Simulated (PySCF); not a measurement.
## Electronic structure of C3H4OSi (SMILES O=C1C=C[SiH2]1) in real space

Input

```
{"job": {"kind": "nmr", "xc": "PBE0", "basis": "pcSseg-1"}, "charge": 0, "multiplicity": 1}
O     -0.856664     1.988089     1.003400
C     -0.457828     0.971305     0.495744
C     -1.182406    -0.252940     0.091349
C     -0.203433    -1.025894    -0.411611
Si     1.224173     0.201028    -0.126480
H     -2.239302    -0.448364     0.189234
H     -0.327992    -2.016886    -0.819015
H      2.216631    -0.177497     0.874127
H      1.840382     0.767153    -1.321928
```

Launched as:

```sh
OMP_NUM_THREADS=1 python probes_run.py task.json out
```

Geometry: GFN2-xTB.

Theory: PBE0/pcSseg-1, SCF density, gas phase, non-relativistic in PySCF.

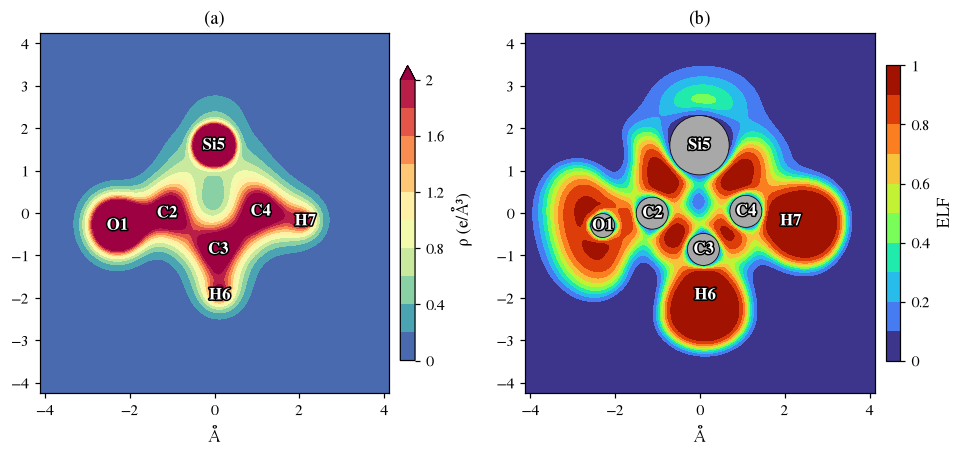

Figure 1. (a) total electron density; (b) ELF on the plane of atoms C2, Si5 and C4. Grey discs cover the atomic cores in the ELF map.

> What does the map show?

Atoms in the plane: O, C, Si and H.
C–O (1.20 Å): ρ at the midpoint is about 3.3 e/Å³; the ELF peaks at about 0.85 between the atoms (a short, multiple covalent bond).
C–C (1.34 Å): the density is about 2.3 e/Å³ at the midpoint; the ELF peaks at about 0.90 between the atoms (a short, multiple covalent bond).
C–Si (1.90 Å): ρ is about 0.88 e/Å³ halfway; the ELF peaks at about 0.95 between the atoms, as expected for a covalent bond.
C–H (1.08 Å): the density is about 2.1 e/Å³ at the midpoint; the ELF climbs to about 1 towards the hydrogen, as it does in any bond to H (a covalent bond by its length).
C–C (1.48 Å): the density is about 1.8 e/Å³ at the midpoint; the ELF peaks at about 0.95 between the atoms; localised, covalent bonding.
The ELF also peaks beside O1, away from the bonds: lone-pair regions.

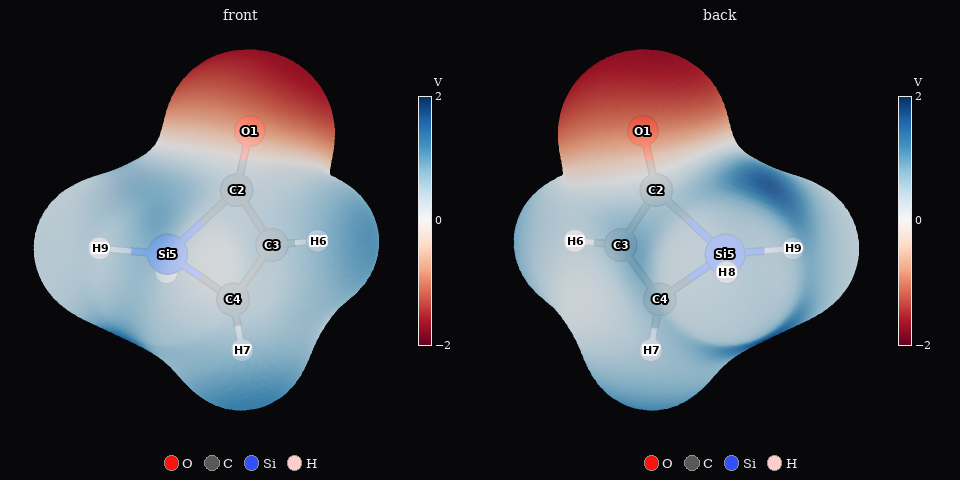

Figure 2. The electrostatic potential painted on the density surface at 0.002 e/bohr³, seen from the front and from behind; the colour scale runs from red (negative) to blue (positive).

> Where is the surface potential most negative and most positive?

The most negative region (about −1.7 V) lies over O1, the most positive (about +1.7 V) over Si5. O1 is a likely acceptor of a hydrogen bond.

> What dipole moment does the calculation give?

Its dipole moment is 3.14 D.

The PBE0/pcSseg-1 NMR shielding run behind this (9 atoms in its input) took 21 s of wall time on one thread of Arm Neoverse N1, with a peak memory of 0.49 GiB. The host was shared, so the time is rough.
